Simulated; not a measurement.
# ClH₃OSi···H₂: what the fields show

| atom | x (Å) | y (Å) | z (Å) |
| --- | --- | --- | --- |
| Si | -0.7775 | 0.2151 | 0.0986 |
| H | 2.7556 | -2.0907 | -0.3826 |
| H | -0.3050 | -0.7707 | -0.8899 |
| H | -1.6681 | -0.3785 | 1.1219 |
| O | -1.5196 | 1.3951 | -0.7509 |
| H | 2.5590 | -1.4534 | -0.0473 |
| Cl | 0.8485 | 0.9445 | 1.1255 |
| H | -1.8931 | 2.1387 | -0.2753 |

The product side of a reaction path; geometry: PBE0-D4/def2-TZVP.

The calculation used RKS PBE0-D4/def2-TZVPP.

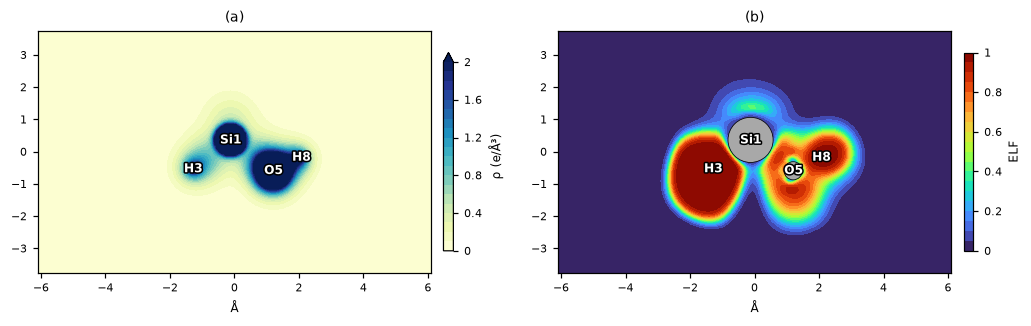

Figure 1. (a) total electron density; (b) electron localisation function on the plane of atoms H3, Si1 and O5. Grey discs cover the atomic cores in the ELF map.

Question: Interpret the plot.

Answer: The plane passes through Si, H and O nuclei.
Si–O (1.63 Å): ρ at the midpoint is about 1.2 e/Å³; the ELF peaks at about 0.85 between the atoms (a shared but strongly polarised pair).
O–H (0.96 Å): the density is about 3.8 e/Å³ at the midpoint; the ELF climbs to about 1 towards the hydrogen, as it does in any bond to H; an ordinary covalent bond to hydrogen.
Si–H (1.47 Å): the density is about 0.85 e/Å³ at the midpoint; the ELF climbs to about 1 towards the hydrogen.
The ELF also peaks beside O5, away from the bonds: lone-pair regions.

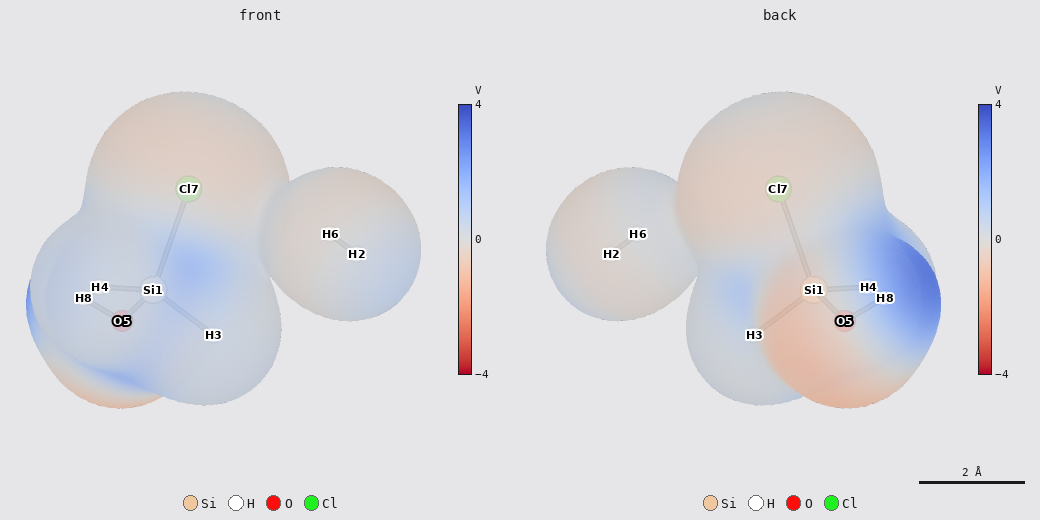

Figure 2. The molecular electrostatic potential painted on the density surface at 0.002 e/bohr³, seen from the front and from behind; the colour scale runs from red (negative) to blue (positive).

Question: Which sites attract a positive test charge, and which a negative one?

Answer: A positive charge is drawn to the negative regions and a negative charge to the positive ones. The most negative region (about −1.0 V) lies over O5, the most positive (about +2.9 V) over H8. O5 is a likely acceptor of a hydrogen bond.

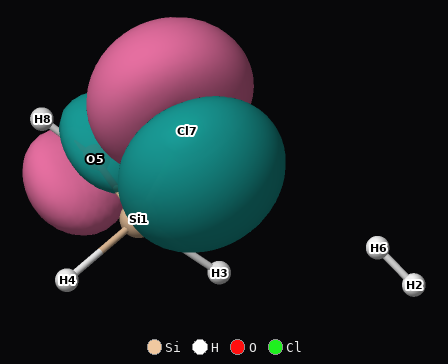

Figure 3. The HOMO−1 at ±0.1 Å⁻³ᐟ² (teal and pink are the two phases), seen at a tilt.

Question: What is the character of this orbital?

Answer: By Hirshfeld shares it lies mainly on Cl7 (about 75 %) and O5 (about 15 %); largely a lone pair of Cl7. Its energy is −9.34 eV.

Time and hardware: the PBE0-D4/def2-TZVPP run behind this (8 atoms in its input) took 1.2 s (wall time) on 2 threads of AMD EPYC 9R45. The command was `dft run in.yaml --threads 2 --pin off --events-out ev --progress --plain --max-ram 4352MiB`. The host was shared, and the program was a development build.
